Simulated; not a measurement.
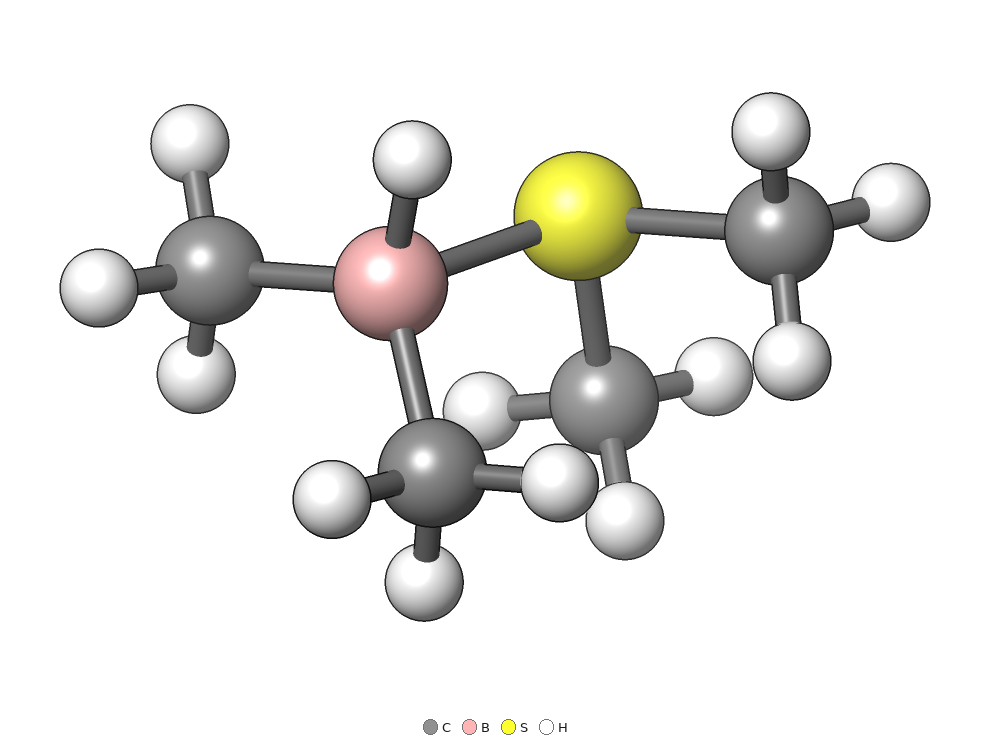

The picture shows the input geometry.

Input file:

```yaml
crystal:
  periodic: [false, false, false]
  atoms:
    - {symbol: C, position_ang: [0.064159, -1.734481, -0.007768]}
    - {symbol: B, position_ang: [0.997787, -0.453671, -0.268142]}
    - {symbol: C, position_ang: [2.070920, -0.126640, 0.886158]}
    - {symbol: S, position_ang: [-0.111426, 1.199789, -0.402901]}
    - {symbol: C, position_ang: [-1.307736, 0.838509, -1.681435]}
    - {symbol: C, position_ang: [-1.173298, 1.211287, 1.038716]}
    - {symbol: H, position_ang: [-0.425364, -1.731585, 0.973691]}
    - {symbol: H, position_ang: [-0.706013, -1.913719, -0.765473]}
    - {symbol: H, position_ang: [0.704554, -2.623790, -0.018931]}
    - {symbol: H, position_ang: [1.467009, -0.401373, -1.395164]}
    - {symbol: H, position_ang: [2.804606, -0.939445, 0.919083]}
    - {symbol: H, position_ang: [1.632179, -0.075675, 1.890646]}
    - {symbol: H, position_ang: [2.636723, 0.796495, 0.723737]}
    - {symbol: H, position_ang: [-0.744412, 0.700350, -2.603763]}
    - {symbol: H, position_ang: [-1.847951, -0.077826, -1.445502]}
    - {symbol: H, position_ang: [-1.996484, 1.675706, -1.792422]}
    - {symbol: H, position_ang: [-0.527801, 1.342332, 1.906626]}
    - {symbol: H, position_ang: [-1.706642, 0.264464, 1.121149]}
    - {symbol: H, position_ang: [-1.872714, 2.044773, 0.977996]}
basis:
  gaussian: {orbitals: def2-SVP}
hamiltonian: {xc: {name: PBE}, dispersion: d4}
md: {timestep: 0.5 fs, n_steps: 20, ensemble: nvt_langevin, temperature: 700, initial_velocities: maxwell_boltzmann, friction: 0.01, seed: 889}
```

Command:

```sh
dft run in.yaml --threads 4 --pin off --events-out ev --progress --plain --max-ram 11315MiB
```

What the program printed (its end):

```
mean field -15851.83354015 eV, -582.5441378419 hartree, gradient 9.9e-6 eV, S^2 0.000000; 1 other end points of the search recorded, 0 dependent functions left out
the calculation of the forces begins
reference -15851.83358079 eV, -582.5441393354 hartree; 29, 29 occupied and 124, 124 virtual orbitals, 1745 factors
md step    20: t =    10.00 fs  T =   426.4 K  F+E_penalty+E_count = -15852.29360212 eV  E_kin = 1.047204 eV  (30 SCF iters, 3 dispersion substeps)
Total energy: -15852.29364276 eV, -582.5610463010 hartree
Atom 0 at     0.048527    -1.694199    -0.041735 Å, force     0.885485    -0.698216    -0.779638 eV/Å
Atom 1 at     0.977137    -0.428363    -0.340390 Å, force     1.281920    -0.637712     0.218117 eV/Å
Atom 2 at     2.074851    -0.092648     0.966239 Å, force     0.305540    -0.839153    -1.676660 eV/Å
Atom 3 at    -0.115263     1.181506    -0.417033 Å, force     1.235542     0.563312    -0.079944 eV/Å
Atom 4 at    -1.300182     0.853286    -1.668137 Å, force     0.151048    -0.709544    -1.320241 eV/Å
Atom 5 at    -1.166846     1.193376     1.002204 Å, force     0.034948     1.632030     0.456319 eV/Å
Atom 6 at    -0.571246    -1.811067     0.820717 Å, force    -0.695487     0.329504     1.536261 eV/Å
Atom 7 at    -0.582274    -2.073336    -0.861093 Å, force     0.018748    -0.026484    -0.497101 eV/Å
Atom 8 at     0.860660    -2.441584     0.095333 Å, force    -0.202082    -0.412657    -0.056363 eV/Å
Atom 9 at     1.444314    -0.703736    -1.576624 Å, force    -0.303547     1.121338     1.502221 eV/Å
Atom 10 at     2.922147    -0.868971     1.073850 Å, force    -0.878228     0.839954    -0.411663 eV/Å
Atom 11 at     1.581460    -0.115754     1.925281 Å, force    -0.844686    -0.297831     0.987284 eV/Å
Atom 12 at     2.525040     0.916154     0.976643 Å, force     0.361257     0.151240    -0.413357 eV/Å
Atom 13 at    -0.647608     0.732596    -2.600948 Å, force    -1.082608     0.160777     0.646295 eV/Å
Atom 14 at    -1.749661    -0.110960    -1.379580 Å, force    -0.170187    -0.272405    -0.401350 eV/Å
Atom 15 at    -2.099616     1.615780    -1.729134 Å, force     0.238902     0.193941    -0.214416 eV/Å
Atom 16 at    -0.516587     1.452538     1.841437 Å, force     0.195440    -0.090416     0.493496 eV/Å
Atom 17 at    -1.822858     0.377656     1.254073 Å, force    -0.238171    -1.274919    -0.146910 eV/Å
Atom 18 at    -1.797631     2.077379     0.828473 Å, force    -0.293835     0.267238     0.157650 eV/Å
Dipole moment:    -0.815691     0.509965     0.043876 e Å
```

The run converged.

The calculation behind this (19 atoms in its input) took 44 s on 4 threads of Arm Neoverse V2. The host was shared, so the time is rough. The program was a development build.
